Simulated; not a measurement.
Geometry relaxation of BiSeBr (part 1 of 3)

System: BiSeBr (P4/nmm, 6 atoms in the cell).
Method: DFT PBE, scalar-relativistic, plane waves, PAW, no spin polarisation.

The structure was made by swapping elements on the sites of another compound; it need not be a known phase. It belongs to a series of runs on one base structure; here: LiBeAs type (P4/nmm, No. 129). Figures and captions count atoms from 1; the log counts them from 0 in places.

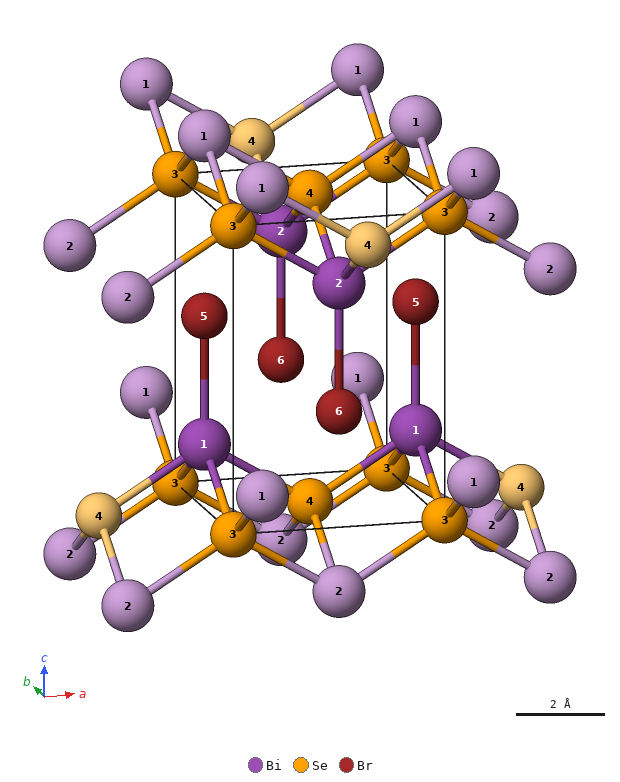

The structure as given in the input (ball-and-stick view of the cell of the calculation, seen slightly off an axis; neighbours outside the cell are drawn fainter; atoms are numbered from 1 in the order of the input). An atom can appear more than once, as a periodic image. Near neighbours in the periodic cell (some may lie outside the picture): Bi has 1 Br at 3.03 Å and 4 Se at 2.93 Å; Se has 4 Bi at 2.93 Å; Br has 1 Bi at 3.03 Å.

## Input file
```yaml
crystal:
  lattice:
    - [5.0102424375, 0.0, 0.0]
    - [0.0, 5.0102424375, 0.0]
    - [0.0, 0.0, 7.2788560103]
  atoms:
    - { symbol: Bi, position: [0.0, 0.5, 0.2082608478] }
    - { symbol: Bi, position: [0.5, 0.0, 0.7917391522] }
    - { symbol: Se, position: [0.0, 0.0, 0.0] }
    - { symbol: Se, position: [0.5, 0.5, 0.0] }
    - { symbol: Br, position: [0.0, 0.5, 0.6242049351] }
    - { symbol: Br, position: [0.5, 0.0, 0.3757950649] }
basis:
  ecutwfc: 420
kpoints:
  mp_grid: { grid: [6, 6, 4] }
hamiltonian:
  xc: pbe
scf:
  occupations: { method: gaussian, width: 0.02 }
output:
  forces: true
  stress: true
  eigenvalues: true
relax:
  adjacent_minimum: "off"
  f_tol: 0.01
  max_steps: 80
  cell: { stress_tol: 0.05 }
```

Launched with:
```bash
dft run input.yaml --threads 1 --pin off --max-ram 2560MiB --backend cpu --events-out ev --progress --plain --runs-dir out
```

## Output
```
Engine: dft, x86_64-unknown-linux-gnu
Pseudopotentials: kind: paw
Pseudopotential: Bi, paw, valence charge 15, recommended cutoff 420 eV (normal), Bi.paw
Pseudopotential: Se, paw, valence charge 16, recommended cutoff 420 eV (normal), Se.paw
Pseudopotential: Br, paw, valence charge 7, recommended cutoff 420 eV (normal), Br.paw
Functional definition: PBE
  parameter kappa = 0.804
  parameter beta = 0.06672455060314922
  exchange = pbe_x(kappa = kappa, mu = beta*pi^2/3)
  correlation = pbe_c(beta = beta)
Crystal: 6 atoms, lattice volume = 182.718 Å³
Basis set: ecut = 420 eV, 3589 PW (Γ), exchange–correlation on 72×72×100 points (8 copies of the dense FFT grid, shifted against one another)
Bands: 46, of which v1, the nominal top of the filled ones, is band 38 counted from 1 (37 counted from 0)
Symmetry: 16 space group operations
Space group: P4/nmm (ITA 129), of the structure as read, at distance tolerance 5.7e-5 Å
k-points: 30 of 144
Non-local potential: Bi, projectors of the file, l = 0: 2, l = 1: 2, l = 2: 2, l = 3: 2
Non-local potential: Se, projectors of the file, l = 0: 2, l = 1: 2, l = 2: 3, l = 3: 1
Non-local potential: Br, projectors of the file, l = 0: 2, l = 1: 2, l = 2: 2
PAW form: soft (Blöchl's): semilocal exchange-correlation on the pseudo side does not see the compensation charge
PAW one-centre angular grid: Bi, 590 points (default); XC on 64 Gauss nodes
PAW one-centre angular grid: Se, 590 points (default); XC on 64 Gauss nodes
PAW one-centre angular grid: Br, 110 points (default); XC on 64 Gauss nodes
Initial density: superposition of atomic densities (neutral atoms: chi_scale 0, normalization atom), corrected by the library's trained network
Initial wavefunctions: pseudopotential atomic-orbital guess
Functional: x = pbe(κ = 0.804, μ = 0.2195149727645171), c = pbe(β = 0.06672455060314922)
SCF iter   1: F=—  HF=-41300.188580 eV  |F-HF|=—  |Δ(HF+E_count)|=         —  Δρ=1.48e-3  dr2=1.07e-2  ethr=1.77e-3  ⟨swp⟩=9.5  Hψ=6095  notcnv=0  defer=1
preconditioner: auto → Resta (q_TF=auto, 2.357 Å⁻¹)  ε∞=4.2  [insulator: Δε(μ)=0.602 eV  Ē_g=9.205 eV  σ=0.020 eV  W_gap=1.00  n_scr=36 (ndim 8)  ℏωp=16.5 eV  f_vac=0.048  D(μ)=0.00/eV (n_scr^D=0)  ε∞_Penn≈4.2]
SCF iter   2: F=—  HF=-41300.185394 eV  |F-HF|=—  |Δ(HF+E_count)|=   3.19e-3  Δρ=7.98e-4  dr2=1.61e-3  ethr=1.40e-5  ⟨swp⟩=2.5  Hψ=2498  notcnv=0  defer=60
SCF iter   3: F=—  HF=-41300.185623 eV  |F-HF|=—  |Δ(HF+E_count)|=   2.29e-4  Δρ=2.89e-4  dr2=3.00e-4  ethr=2.12e-6  ⟨swp⟩=2.0  Hψ=1770  notcnv=0  defer=60
SCF iter   4: F=—  HF=-41300.185659 eV  |F-HF|=—  |Δ(HF+E_count)|=   3.55e-5  Δρ=1.00e-4  dr2=2.44e-5  ethr=3.95e-7  ⟨swp⟩=2.6  Hψ=2215  notcnv=0  defer=60
SCF iter   5: F=—  HF=-41300.185586 eV  |F-HF|=—  |Δ(HF+E_count)|=   7.23e-5  Δρ=3.12e-5  dr2=2.44e-6  ethr=3.21e-8  ⟨swp⟩=2.0  Hψ=2460  notcnv=0  defer=60
SCF iter   6: F=—  HF=-41300.185588 eV  |F-HF|=—  |Δ(HF+E_count)|=   1.35e-6  Δρ=1.45e-5  dr2=4.80e-7  ethr=3.21e-9  ⟨swp⟩=2.0  Hψ=2454  notcnv=0  defer=60
SCF iter   7: F=-41300.185589 eV  HF=-41300.185589 eV  |F-HF|=5.43e-8  |Δ(HF+E_count)|=   7.22e-7  Δρ=3.12e-6  dr2=2.50e-8  ethr=1.32e-10  ⟨swp⟩=11.7  Hψ=6349  notcnv=0
SCF 1 converged in 7 iterations: F = -41300.185589 eV  dr2 = 2.50e-8
  greatest PAW one-centre occupation: 1.000 electrons in one spin orbital (limit 2), on the Se atom at site 3 (counted from 0), in its partial waves of l = 2
relax step   1: F+E_penalty+E_count = -41300.18558860 eV  Δ(F+E_penalty+E_count) = +0.000e0 eV  max|allowed force component| = 3.098e-2 eV/Å  Δτ_max = 0.0000 Å  P = -0.076 GPa  Ω = 182.718 Å³  (7 SCF iters, dr2 threshold 1.00e-7 eV, accepted)
Crystal: 6 atoms, lattice volume = 182.371 Å³
Basis set: ecut = 420 eV, 3573 PW (Γ), exchange–correlation on 72×72×100 points (8 copies of the dense FFT grid, shifted against one another)
Initial density: handed on by an earlier stage of this run
Initial wavefunctions: those handed on with the density
iter 1 solved again at ethr=5.09e-7 eV; its pass at ethr=3.10e-3 eV (dr2=3.87e-4 eV) is discarded
SCF iter   1: F=—  HF=-41300.186099 eV  |F-HF|=—  |Δ(HF+E_count)|=         —  Δρ=4.81e-4  dr2=3.19e-4  ethr=5.09e-7  ⟨swp⟩=3.1  Hψ=6894  notcnv=0
preconditioner: auto → Resta (q_TF=auto, 2.358 Å⁻¹)  ε∞=4.2  [insulator: Δε(μ)=0.673 eV  Ē_g=9.206 eV  σ=0.020 eV  W_gap=1.00  n_scr=36 (ndim 8)  ℏωp=16.5 eV  f_vac=0.047  D(μ)=0.00/eV (n_scr^D=0)  ε∞_Penn≈4.2]
SCF iter   2: F=—  HF=-41300.186042 eV  |F-HF|=—  |Δ(HF+E_count)|=   5.72e-5  Δρ=2.19e-4  dr2=5.16e-5  ethr=4.20e-7  ⟨swp⟩=2.0  Hψ=1662  notcnv=0
SCF iter   3: F=—  HF=-41300.185969 eV  |F-HF|=—  |Δ(HF+E_count)|=   7.27e-5  Δρ=7.04e-5  dr2=7.49e-6  ethr=6.79e-8  ⟨swp⟩=2.2  Hψ=2030  notcnv=0
SCF iter   4: F=—  HF=-41300.185971 eV  |F-HF|=—  |Δ(HF+E_count)|=   1.53e-6  Δρ=1.72e-5  dr2=1.12e-6  ethr=9.85e-9  ⟨swp⟩=2.0  Hψ=2518  notcnv=0
SCF iter   5: F=-41300.185971 eV  HF=-41300.185971 eV  |F-HF|=4.45e-8  |Δ(HF+E_count)|=   1.90e-8  Δρ=5.58e-6  dr2=7.41e-8  ethr=1.34e-10  ⟨swp⟩=4.4  Hψ=6239  notcnv=0
SCF 2 converged in 5 iterations: F = -41300.185971 eV  dr2 = 7.41e-8
[... from here on the iterations of each SCF are left out, up to the last one ...]
relax step   2: F+E_penalty+E_count = -41300.18597072 eV  Δ(F+E_penalty+E_count) = -3.821e-4 eV  max|allowed force component| = 5.480e-2 eV/Å  Δτ_max = 0.0086 Å  P = +0.128 GPa  Ω = 182.371 Å³  energy of the carried Pulay correction = +4.324e-5 eV  (5 SCF iters, dr2 threshold 1.02e-7 eV, accepted)
Crystal: 6 atoms, lattice volume = 182.372 Å³
preconditioner: auto → Resta (q_TF=auto, 2.358 Å⁻¹)  ε∞=4.2  [insulator: Δε(μ)=0.691 eV  Ē_g=9.205 eV  σ=0.020 eV  W_gap=1.00  n_scr=36 (ndim 8)  ℏωp=16.5 eV  f_vac=0.046  D(μ)=0.00/eV (n_scr^D=0)  ε∞_Penn≈4.2]
SCF 3 converged in 5 iterations: F = -41300.186702 eV  dr2 = 5.69e-8
relax step   3: F+E_penalty+E_count = -41300.18670158 eV  Δ(F+E_penalty+E_count) = -7.309e-4 eV  max|allowed force component| = 1.403e-3 eV/Å  Δτ_max = 0.0053 Å  P = +0.143 GPa  Ω = 182.372 Å³  energy of the carried Pulay correction = +4.315e-5 eV  (5 SCF iters, dr2 threshold 1.88e-7 eV, accepted)
Crystal: 6 atoms, lattice volume = 183.138 Å³
Basis set: ecut = 420 eV, 3581 PW (Γ), exchange–correlation on 72×72×100 points (8 copies of the dense FFT grid, shifted against one another)
preconditioner: auto → Resta (q_TF=auto, 2.356 Å⁻¹)  ε∞=4.2  [insulator: Δε(μ)=0.729 eV  Ē_g=9.196 eV  σ=0.020 eV  W_gap=1.00  n_scr=36 (ndim 8)  ℏωp=16.5 eV  f_vac=0.047  D(μ)=0.00/eV (n_scr^D=0)  ε∞_Penn≈4.2]
SCF 4 converged in 5 iterations: F = -41300.187764 eV  dr2 = 6.01e-8
relax step   4: F+E_penalty+E_count = -41300.18776449 eV  Δ(F+E_penalty+E_count) = -1.063e-3 eV  max|allowed force component| = 2.644e-2 eV/Å  Δτ_max = 0.0071 Å  P = +0.045 GPa  Ω = 183.138 Å³  energy of the carried Pulay correction = -5.239e-5 eV  (5 SCF iters, dr2 threshold 8.85e-8 eV, accepted)
Crystal: 6 atoms, lattice volume = 184.788 Å³
Basis set: ecut = 420 eV, 3591 PW (Γ), exchange–correlation on 72×72×100 points (8 copies of the dense FFT grid, shifted against one another)
preconditioner: auto → Resta (q_TF=auto, 2.353 Å⁻¹)  ε∞=4.2  [insulator: Δε(μ)=0.826 eV  Ē_g=9.183 eV  σ=0.020 eV  W_gap=1.00  n_scr=36 (ndim 8)  ℏωp=16.4 eV  f_vac=0.049  D(μ)=0.00/eV (n_scr^D=0)  ε∞_Penn≈4.2]
SCF 5 converged in 7 iterations: F = -41300.189545 eV  dr2 = 5.08e-9
relax step   5: F+E_penalty+E_count = -41300.18954471 eV  Δ(F+E_penalty+E_count) = -1.780e-3 eV  max|allowed force component| = 5.444e-2 eV/Å  Δτ_max = 0.0259 Å  P = -0.003 GPa  Ω = 184.788 Å³  energy of the carried Pulay correction = -2.568e-4 eV  (7 SCF iters, dr2 threshold 4.37e-8 eV, accepted)
Crystal: 6 atoms, lattice volume = 186.860 Å³
Basis set: ecut = 420 eV, 3655 PW (Γ), exchange–correlation on 72×72×100 points (8 copies of the dense FFT grid, shifted against one another)
preconditioner: auto → Resta (q_TF=auto, 2.348 Å⁻¹)  ε∞=4.2  [insulator: Δε(μ)=0.847 eV  Ē_g=9.174 eV  σ=0.020 eV  W_gap=1.00  n_scr=36 (ndim 8)  ℏωp=16.3 eV  f_vac=0.053  D(μ)=0.00/eV (n_scr^D=0)  ε∞_Penn≈4.2]
SCF 6 converged in 6 iterations: F = -41300.191316 eV  dr2 = 1.06e-7
relax step   6: F+E_penalty+E_count = -41300.19131562 eV  Δ(F+E_penalty+E_count) = -1.771e-3 eV  max|allowed force component| = 6.202e-2 eV/Å  Δτ_max = 0.0317 Å  P = -0.030 GPa  Ω = 186.860 Å³  energy of the carried Pulay correction = -5.109e-4 eV  (6 SCF iters, dr2 threshold 1.85e-7 eV, accepted)
Crystal: 6 atoms, lattice volume = 195.469 Å³
Basis set: ecut = 420 eV, 3835 PW (Γ), exchange–correlation on 72×72×100 points (8 copies of the dense FFT grid, shifted against one another)
preconditioner: auto → Resta (q_TF=auto, 2.331 Å⁻¹)  ε∞=4.0  [insulator: Δε(μ)=0.923 eV  Ē_g=9.177 eV  σ=0.020 eV  W_gap=1.00  n_scr=36 (ndim 8)  ℏωp=15.9 eV  f_vac=0.065  D(μ)=0.00/eV (n_scr^D=0)  ε∞_Penn≈4.0]
SCF 7 converged in 8 iterations: F = -41300.186039 eV  dr2 = 2.89e-8
relax step   7: F+E_penalty+E_count = -41300.18603877 eV  Δ(F+E_penalty+E_count) = +5.277e-3 eV  max|allowed force component| = 4.998e-1 eV/Å  Δτ_max = 0.1486 Å  P = +0.189 GPa  Ω = 195.469 Å³  energy of the carried Pulay correction = -1.537e-3 eV  (8 SCF iters, dr2 threshold 2.40e-7 eV, rejected (line search))
Crystal: 6 atoms, lattice volume = 191.316 Å³
Basis set: ecut = 420 eV, 3719 PW (Γ), exchange–correlation on 72×72×100 points (8 copies of the dense FFT grid, shifted against one another)
preconditioner: auto → Resta (q_TF=auto, 2.339 Å⁻¹)  ε∞=4.1  [insulator: Δε(μ)=0.916 eV  Ē_g=9.178 eV  σ=0.020 eV  W_gap=1.00  n_scr=36 (ndim 8)  ℏωp=16.1 eV  f_vac=0.057  D(μ)=0.00/eV (n_scr^D=0)  ε∞_Penn≈4.1]
SCF 8 converged in 10 iterations: F = -41300.196566 eV  dr2 = 1.62e-11
relax step   8: F+E_penalty+E_count = -41300.19656574 eV  Δ(F+E_penalty+E_count) = -5.250e-3 eV  max|allowed force component| = 5.072e-2 eV/Å  Δτ_max = 0.0627 Å  P = -0.156 GPa  Ω = 191.316 Å³  energy of the carried Pulay correction = -1.048e-3 eV  (10 SCF iters, accepted)
Crystal: 6 atoms, lattice volume = 195.979 Å³
Basis set: ecut = 420 eV, 3799 PW (Γ), exchange–correlation on 72×72×100 points (8 copies of the dense FFT grid, shifted against one another)
preconditioner: auto → Resta (q_TF=auto, 2.330 Å⁻¹)  ε∞=4.0  [insulator: Δε(μ)=0.905 eV  Ē_g=9.147 eV  σ=0.020 eV  W_gap=1.00  n_scr=36 (ndim 8)  ℏωp=15.9 eV  f_vac=0.064  D(μ)=0.00/eV (n_scr^D=0)  ε∞_Penn≈4.0]
SCF 9 converged in 7 iterations: F = -41300.206659 eV  dr2 = 6.84e-8
relax step   9: F+E_penalty+E_count = -41300.20665940 eV  Δ(F+E_penalty+E_count) = -1.009e-2 eV  max|allowed force component| = 1.314e-1 eV/Å  Δτ_max = 0.0781 Å  P = -0.163 GPa  Ω = 195.979 Å³  energy of the carried Pulay correction = -1.596e-3 eV  (7 SCF iters, dr2 threshold 1.81e-7 eV, accepted)
Crystal: 6 atoms, lattice volume = 201.612 Å³
Basis set: ecut = 420 eV, 3907 PW (Γ), exchange–correlation on 72×72×100 points (8 copies of the dense FFT grid, shifted against one another)
preconditioner: auto → Resta (q_TF=auto, 2.319 Å⁻¹)  ε∞=3.9  [insulator: Δε(μ)=0.907 eV  Ē_g=9.158 eV  σ=0.020 eV  W_gap=1.00  n_scr=40 (ndim 8)  ℏωp=15.7 eV  f_vac=0.074  D(μ)=0.00/eV (n_scr^D=0)  ε∞_Penn≈3.9]
SCF 10 converged in 7 iterations: F = -41300.208193 eV  dr2 = 1.25e-7
relax step  10: F+E_penalty+E_count = -41300.20819285 eV  Δ(F+E_penalty+E_count) = -1.533e-3 eV  max|allowed force component| = 4.145e-1 eV/Å  Δτ_max = 0.0936 Å  P = -0.260 GPa  Ω = 201.612 Å³  energy of the carried Pulay correction = -2.241e-3 eV  (7 SCF iters, dr2 threshold 6.00e-7 eV, accepted)
Crystal: 6 atoms, lattice volume = 204.739 Å³
Basis set: ecut = 420 eV, 4011 PW (Γ), exchange–correlation on 72×72×100 points (8 copies of the dense FFT grid, shifted against one another)
preconditioner: auto → Resta (q_TF=auto, 2.313 Å⁻¹)  ε∞=3.8  [insulator: Δε(μ)=0.863 eV  Ē_g=9.238 eV  σ=0.020 eV  W_gap=1.00  n_scr=40 (ndim 8)  ℏωp=15.6 eV  f_vac=0.083  D(μ)=0.00/eV (n_scr^D=0)  ε∞_Penn≈3.8]
SCF 11 converged in 7 iterations: F = -41300.239179 eV  dr2 = 3.76e-7
relax step  11: F+E_penalty+E_count = -41300.23917935 eV  Δ(F+E_penalty+E_count) = -3.099e-2 eV  max|allowed force component| = 1.522e-1 eV/Å  Δτ_max = 0.1657 Å  P = +0.249 GPa  Ω = 204.739 Å³  energy of the carried Pulay correction = -2.591e-3 eV  (7 SCF iters, dr2 threshold 6.00e-7 eV, accepted)
Crystal: 6 atoms, lattice volume = 209.578 Å³
Basis set: ecut = 420 eV, 4097 PW (Γ), exchange–correlation on 72×72×100 points (8 copies of the dense FFT grid, shifted against one another)
preconditioner: auto → Resta (q_TF=auto, 2.304 Å⁻¹)  ε∞=3.8  [insulator: Δε(μ)=0.783 eV  Ē_g=9.162 eV  σ=0.020 eV  W_gap=1.00  n_scr=40 (ndim 8)  ℏωp=15.4 eV  f_vac=0.097  D(μ)=0.00/eV (n_scr^D=0)  ε∞_Penn≈3.8]
SCF 12 converged in 7 iterations: F = -41300.224962 eV  dr2 = 2.42e-7
```

Timing: the PBE cell relaxation behind this (6 atoms in its input) took 5.2 min of wall time on one thread of Intel Xeon Platinum 8488C (Sapphire Rapids), with a peak memory of 0.6 GiB. The host was shared, so the time is rough. The program was a development build.
